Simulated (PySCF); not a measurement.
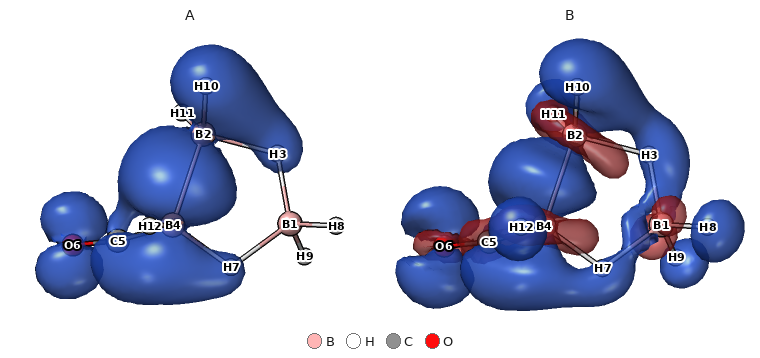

*B3H7(CO) (CH7B3O). The Fukui function f⁻ from two separate SCF calculations and the density of the HOMO, at ±0.02 e/Å³ (blue positive, red negative).*

Method: PBE/def2-SVPD; geometry: GFN2-xTB; program: PySCF. No frequency check shows the geometry to be a minimum.

Cartesian coordinates (Å):

```
B1       1.8385   -0.6888   -0.3977
B2       0.8193    1.1854   -0.1189
H3       1.8318    0.5299   -0.7138
B4       0.2007   -0.1815    0.8553
C5      -1.0820   -0.2223    0.1848
O6      -2.0921   -0.1178   -0.3656
H7       0.9047   -1.1436    0.4830
H8       2.8455   -0.9096    0.1694
H9       1.5979   -1.3179   -1.3641
H10      1.3350    1.9946    0.5633
H11      0.2190    1.6180   -1.0377
H12      0.2022   -0.0713    2.0228
```

> Which panel is which, and how good is the frozen-orbital picture?

B is f⁻ (it has negative regions), A the HOMO density. The HOMO lies on B2 (26 %), B4 (24 %) and O6 (13 %); f⁻ (Hirshfeld-condensed) is largest on O6 (0.16), B2 (0.14) and B4 (0.14); the vertical ionisation energy is 10.26 eV (the stability of the cation's solution wasn't checked). Relaxation shifts 25 % of the electron between atoms. The orbital energy is −7.21 eV.

Time and hardware: the PySCF run behind this (12 atoms in its input) took 4.2 min of wall time on one thread of Intel Xeon at 2.5 GHz (Skylake/Cascade Lake). The host was shared with other jobs.
